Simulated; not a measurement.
## Electronic structure of CH6AsGaO2 (SMILES O[C](O)([GaH2])[AsH2]) in real space

```xyz
11

O    -0.6360    1.2752    0.0685
C     0.2174    0.1590    0.1051
O     1.4268    0.4623    0.7657
Ga   -0.9028   -1.2128    1.0658
As    0.8258   -0.4853   -1.6832
H    -0.2302    1.9631   -0.4769
H     1.2196    0.6994    1.6771
H    -1.7528   -2.2837    0.3016
H    -0.8578   -1.1285    2.6367
H     1.2475    0.9074   -2.1545
H    -0.5574   -0.3562   -2.3059
```

Geometry: PBE0-D4/def2-TZVP.

All numbers below come from RKS PBE0-D4/def2-TZVPP.

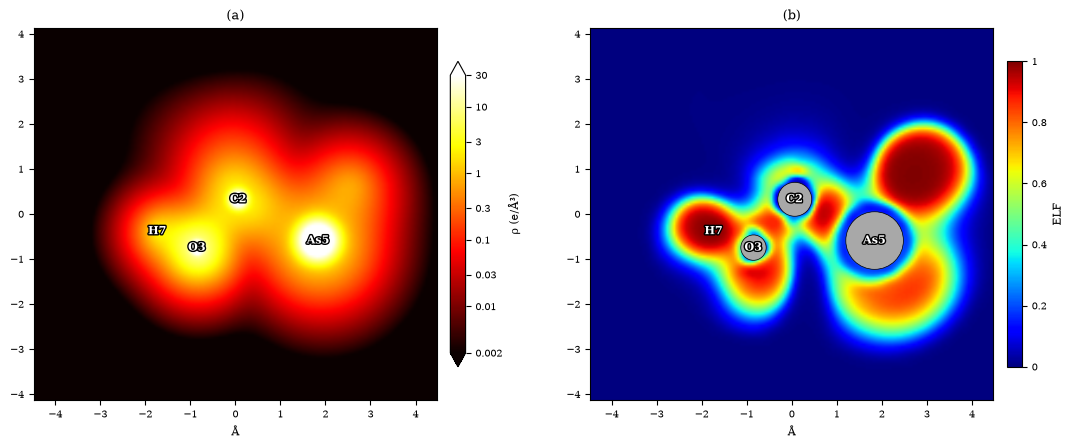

Figure 1. (a) electron density; (b) electron localisation function on the plane of atoms O3, C2 and As5. Grey discs cover the atomic cores in the ELF map.

> Describe what can be read from this map.

The section cuts through C, O, As and H sites.
C–O (1.41 Å): ρ is about 2.1 e/Å³ halfway, with its minimum of 1.8 e/Å³ about 0.5 Å from C; the ELF peaks at about 0.85 between the atoms: a shared but strongly polarised pair.
C–As (2.00 Å): ρ is about 0.92 e/Å³ halfway; the ELF peaks at about 0.95 between the atoms, as expected for a covalent bond.
O–H (0.96 Å): ρ at the midpoint is about 3.8 e/Å³; the ELF climbs to about 1 towards the hydrogen, as it does in any bond to H: an ordinary covalent bond to hydrogen.
The ELF also peaks beside As5 and O3, away from the bonds: lone-pair regions.

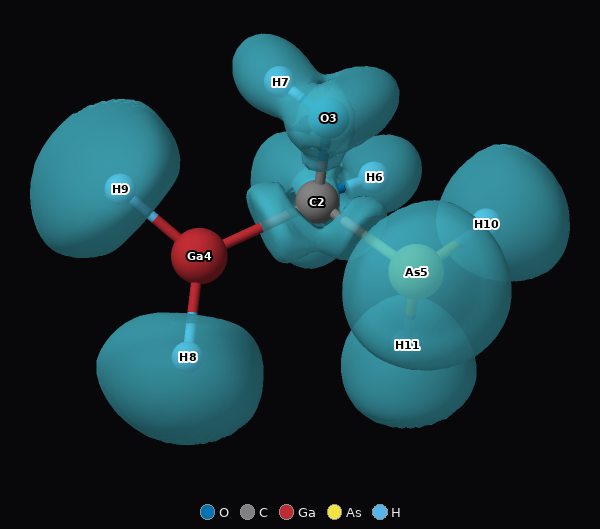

Figure 2. Isosurface of the electron localisation function at 0.75 (cyan), seen at a tilt. Core shells and regions of very low density are left out.

> What do the ELF domains correspond to?

The ELF exceeds this value in four regions around hydrogen nuclei, one region on C in which the atom's valence shell and bonds are merged, one lobe on As, pointing away from the bonds (lone pairs) and two joined regions spread over several atoms (H, O), in which their bonds and any lone pairs are merged.

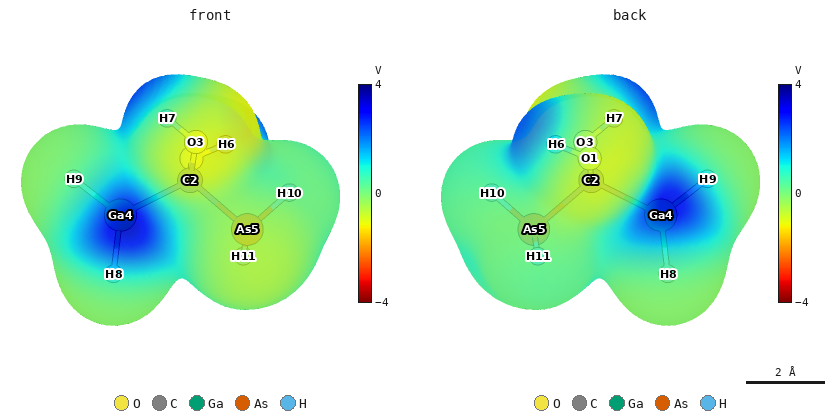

Figure 3. The electrostatic potential painted on the density surface at 0.002 e/bohr³, seen from the front and from behind; red is negative and blue positive.

> Describe the electrostatic potential map.

The most negative region (about −1.2 V) lies over O3, the most positive (about +3.2 V) over Ga4. O3 is a likely acceptor of a hydrogen bond.

Cost: the PBE0-D4/def2-TZVPP single point behind this (11 atoms in its input) took 4.2 s on 4 threads of Intel Xeon at 2.8 GHz. Command: `dft run in.yaml --threads 4 --pin off --events-out ev --progress --plain --max-ram 10444MiB`. The host was shared with other jobs. The program was a development build.
